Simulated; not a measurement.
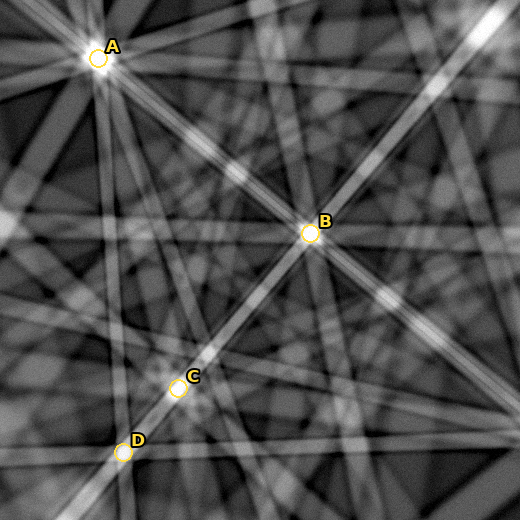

Simulated Kikuchi (electron backscatter) pattern at 10 kV: kinematic bands of width 2θ(Bragg) in gnomonic projection, seen from the camera side; the frame spans ±42° from its centre. Crystal: FrBr₂F, space group P4/mmm (No. 123), a = 4.40 Å, c = 7.24 Å. Structure: coordinates from a relaxation at fixed volume with DFT PBEsol, scalar-relativistic, plane waves, PAW; the starting structure was generated, so it need not be a known form of this composition.

| atom | site | symmetry | x | y | z |
| --- | --- | --- | --- | --- | --- |
| Br | 2h | 4mm | 0.5000 | 0.5000 | 0.3355 |
| Fr | 1a | 4/mmm | 0.0000 | 0.0000 | 0.0000 |
| F | 1c | 4/mmm | 0.5000 | 0.5000 | 0.0000 |

Pole A is [010] and pole B is [110].

Q: Index the poles C and D.

A: C is [332], 56.0° from A and 37.8° from B. D is [111], 62.6° from A and 49.3° from B.

Q: Which band joins A and B, and how wide is it?

A: It comes from the planes common to both zones. The strongest order is 0 0 3 with d = 2.413 Å, so the band is 2θ = 2.9° wide (λ = 0.1220 Å). Other orders of the same planes (0 0 1, 0 0 6) lie on the same centre line with other widths.

Timing: a run of the PBEsol fixed-volume relaxation behind this (4 atoms in its input) took 7.3 s (wall time) on 4 threads of Intel Xeon Platinum 8559C (Emerald Rapids), with a peak memory of 0.87 GiB. The host was shared with other jobs. The program was a development build.
